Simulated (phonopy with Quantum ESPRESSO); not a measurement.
# WS₂: zone-centre modes as displacements

A single layer of WS₂ with a hexagonal cell, 3.1 Å from its lowest to its highest nuclei. Drawn are two of the zone-centre modes. The arrows give direction and relative size of each atom's displacement. Modes computed with PBEsol in Quantum ESPRESSO and phonopy by finite displacements in a 1 × 1 × 1 supercell (9 × 9 × 1 k-points for the unit cell).

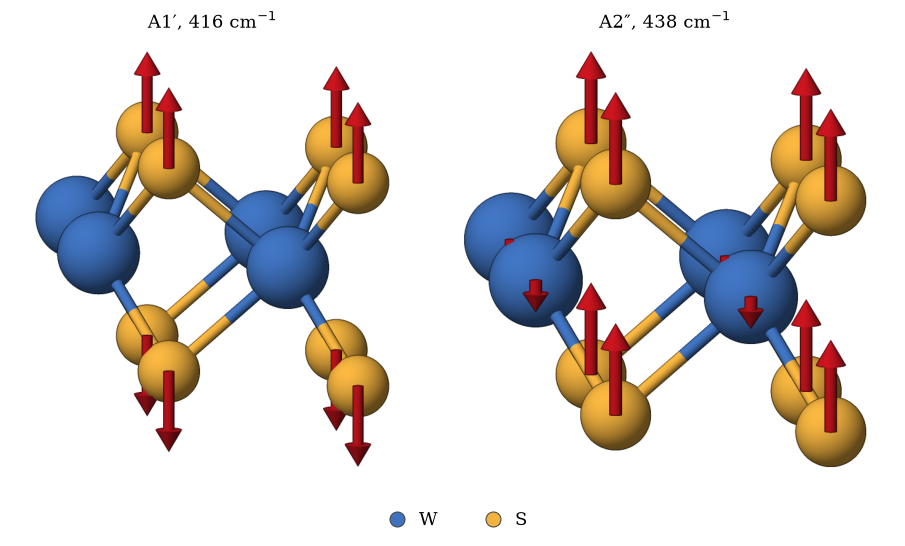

- The A1′ mode at 416 cm⁻¹: only S atoms move.
- The A2″ mode at 438 cm⁻¹: S has 74 % of the kinetic energy.

Run time: 43 s on 8 threads of AMD EPYC 7B13 (Zen 3), shared host (Quantum ESPRESSO, forces on displaced supercells, PBEsol, WS2, 3 atoms, k-mesh 9×9×1, supercell 1×1×1).

[This study's Quantum ESPRESSO runs used version 7.5.]
